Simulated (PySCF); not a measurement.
**C$_{4}$H$_{12}$BP: excited-state calculation**

System: C$_{4}$H$_{12}$BP, SMILES CB(C)P(C)C.
Method: TDDFT OPBE/3-21G, vertical, gas phase, core orbitals frozen in the response (PySCF 2.14.0).

Some settings of this run were made unusual or wrong on purpose. The geometry comes from this level: GFN2-xTB.

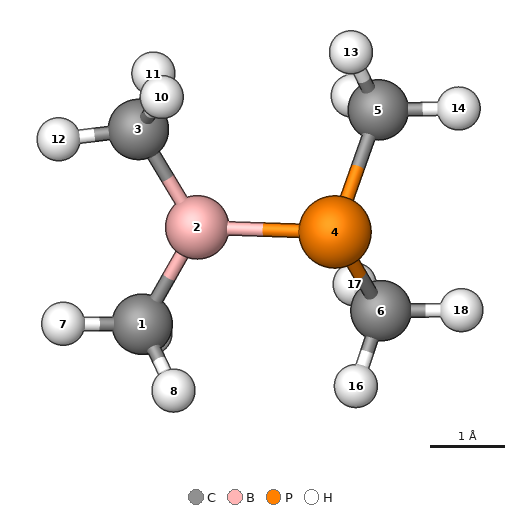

Fig. 1: The structure as given in the input (ball-and-stick view, seen at a tilt; atoms are numbered from 1 in the order of the input). Bond lengths as drawn: B–C 1.58 Å, B–P 1.89 Å, C–H 1.09 Å and C–P 1.86 Å.

## Input file
```
{"job": {"kind": "uv", "xc": "OPBE", "basis": "3-21G", "nstates": 25, "ntriplets": 2, "tda": false, "grid": 0, "scf": {"max_cycle": 63}}, "charge": 0, "multiplicity": 1}
C     -0.929822    -1.924636    -0.295692
B     -0.836098    -0.356784    -0.149199
C     -2.069299     0.569827    -0.481853
P      0.731933     0.411931     0.581509
C      0.933105     1.969125    -0.413665
C      2.082317    -0.601710    -0.195406
H     -1.949489    -2.301255    -0.344900
H     -0.416221    -2.447022     0.510558
H     -0.434987    -2.234737    -1.218043
H     -2.239862     1.303736     0.305582
H     -1.877938     1.147237    -1.387820
H     -2.999539     0.027494    -0.638758
H      0.139149     2.663747    -0.152491
H      1.888790     2.427117    -0.166519
H      0.900553     1.765738    -1.483081
H      2.051849    -1.606254     0.218059
H      1.971976    -0.650877    -1.277743
H      3.044824    -0.156362     0.048286
```

The first line tells a small driver script what to run in PySCF; the rest is the geometry in Å.

Launched with:
```bash
OMP_NUM_THREADS=1 python <driver script> task.json out
```

## Output
```
final grid: 14496 points
cycle   1  E = -522.9161187675  dE = -2.127e-01  |g| = 5.528e-01  |ddm| = 3.790e+00
cycle   2  E = -522.8531048427  dE =  6.301e-02  |g| = 7.311e-01  |ddm| = 1.467e+00
cycle   3  E = -522.9985502444  dE = -1.454e-01  |g| = 5.287e-02  |ddm| = 8.478e-01
cycle   4  E = -522.9995088665  dE = -9.586e-04  |g| = 2.315e-02  |ddm| = 1.379e-01
cycle   5  E = -522.9997067200  dE = -1.979e-04  |g| = 5.691e-03  |ddm| = 4.613e-02
cycle   6  E = -522.9997179214  dE = -1.120e-05  |g| = 1.431e-03  |ddm| = 1.255e-02
cycle   7  E = -522.9997185606  dE = -6.392e-07  |g| = 3.919e-04  |ddm| = 2.637e-03
cycle   8  E = -522.9997186029  dE = -4.228e-08  |g| = 5.977e-05  |ddm| = 5.317e-04
cycle   9  E = -522.9997186041  dE = -1.255e-09  |g| = 1.029e-05  |ddm| = 1.438e-04
cycle  10  E = -522.9997186042  dE = -4.025e-11  |g| = 1.502e-06  |ddm| = 2.198e-05
converged SCF energy = -522.9997186042

Static polarisability (au): isotropic 74.151, principal 56.781 76.607 89.065

Singlet excitations
state   eV       nm        f      main configurations
  1   4.3770    283.3   0.09025   H->L 0.97
  2   5.9264    209.2   0.03543   H-1->L 0.98
  3   6.0619    204.5   0.00217   H-2->L 0.99
  4   6.7409    183.9   0.01871   H->L+1 0.97
  5   7.0110    176.8   0.00822   H-3->L 0.99
  6   7.4743    165.9   0.01817   H->L+2 0.85, H->L+3 0.14
  7   7.8434    158.1   0.00079   H-4->L 0.95
  8   8.0352    154.3   0.05805   H->L+3 0.77, H->L+2 0.11
  9   8.2872    149.6   0.04329   H-5->L 0.55, H-6->L 0.24, H-7->L 0.15
 10   8.3098    149.2   0.02145   H-6->L 0.71, H-5->L 0.16, H-7->L 0.08
 11   8.4897    146.0   0.00669   H->L+4 0.82
 12   8.4909    146.0   0.02650   H-7->L 0.69, H-5->L 0.16
 13   8.6459    143.4   0.04047   H-2->L+1 0.92
 14   8.7038    142.4   0.06925   H-1->L+1 0.59, H-9->L 0.12, H->L+8 0.11
 15   8.7716    141.3   0.00532   H-9->L 0.82
 16   8.8242    140.5   0.02344   H-8->L 0.52, H->L+5 0.30
 17   8.9074    139.2   0.04447   H->L+5 0.64, H-8->L 0.26
 18   8.9748    138.1   0.06928   H->L+6 0.82
 19   8.9948    137.8   0.01698   H->L+7 0.76, H->L+8 0.14
 20   9.2491    134.1   0.00631   H-10->L 0.49, H-11->L 0.35, H-12->L 0.12
 21   9.2784    133.6   0.00204   H-11->L 0.37, H->L+9 0.28, H-10->L 0.16
 22   9.3707    132.3   0.00549   H->L+9 0.65, H-10->L 0.14, H-11->L 0.09
 23   9.3875    132.1   0.17182   H->L+8 0.62, H-1->L+1 0.14
 24   9.4832    130.7   0.00573   H->L+10 0.99
 25   9.5599    129.7   0.06093   H-1->L+2 0.80

Triplet excitations (Tamm-Dancoff, eV): 3.2960 5.4576
```

## Outcome

```tsv
quantity	value
outcome	converged
total energy	−522.999719 hartree
HOMO	−5.05 eV
LUMO	−1.32 eV
dipole moment	1.57 D
mean polarisability	74.15 a.u.
lowest singlet excitation	4.38 eV
hardware	1 CPU thread, shared host
wall time	26 s
peak memory	0.34 GiB
```

## Diagnosis

Some settings of this run were drawn to be unusual or wrong; see grid = 0. It converged; results that depend on the unusual settings are not reference values.

Hardware used: one thread of Arm Neoverse N1. The machine was shared with other jobs.
